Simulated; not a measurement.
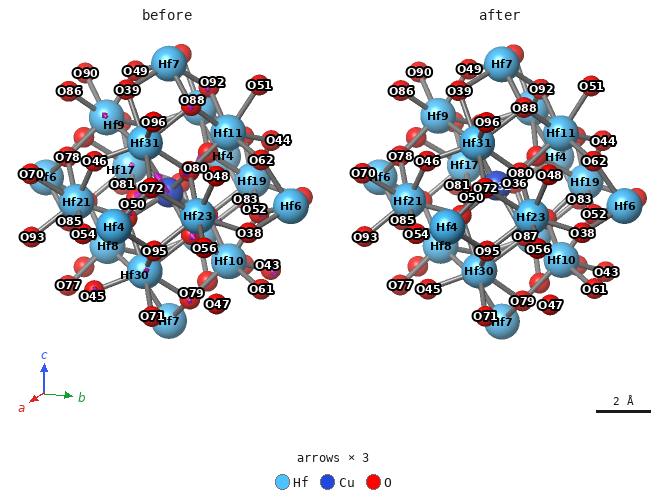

The structure of a defect cell of composition Hf₃₁CuO₆₄ (cell charge +1) before (left) and after (right) a relaxation, at one scale. The purple arrows give the displacements, 3 times their true length.

The picture is a ball-and-stick view of the atoms within 5.8 Å of the atom that moves most (axes of the cell of the calculation (origin shifted)), seen slightly off an axis.

Method: DFT, PBEsol, PAW, plane waves. Settings: plane-wave cutoff 420 eV; k-point mesh 1 × 1 × 1; mesh shifted by (0.25, 0.25, 0.25); collinear spin; atoms relaxed in a fixed cell; force threshold 0.03 eV/Å; at most 80 steps.

What changed between the two?

The Cu atom moves most: 0.36 Å along [1 −1 2]. By element the largest moves are Cu 0.36 Å, O 0.26 Å, Hf 0.10 Å. The cell doesn't change. Some distances before and after: Cu–O 2.211 → 2.772 Å, Cu–O 2.106 → 2.412 Å, Cu–O 2.242 → 1.981 Å, Hf–O 2.303 → 2.100 Å. Bond angles that change, for instance: O–Cu–O 159.3° → 175.7°, Hf–O–Cu 107.2° → 120.7°, O–Cu–O 160.5° → 173.0°. Over 9 geometry steps the energy falls by 1.519 eV per cell of the calculation. Largest force component: 1.5 eV/Å at the start, 0.02 eV/Å at the end. The program noted that the starting moments weren't kept. The run may lie on a higher electronic state than the lowest, so the end point isn't shown to be the ground-state structure. The run took 33 s on 1 × NVIDIA GB200 with 8 threads of Arm Neoverse-V2, peak memory 3.8 GiB.

Limits of the set-up: the cell is charged, on a uniform background, and energies carry no finite-size correction.
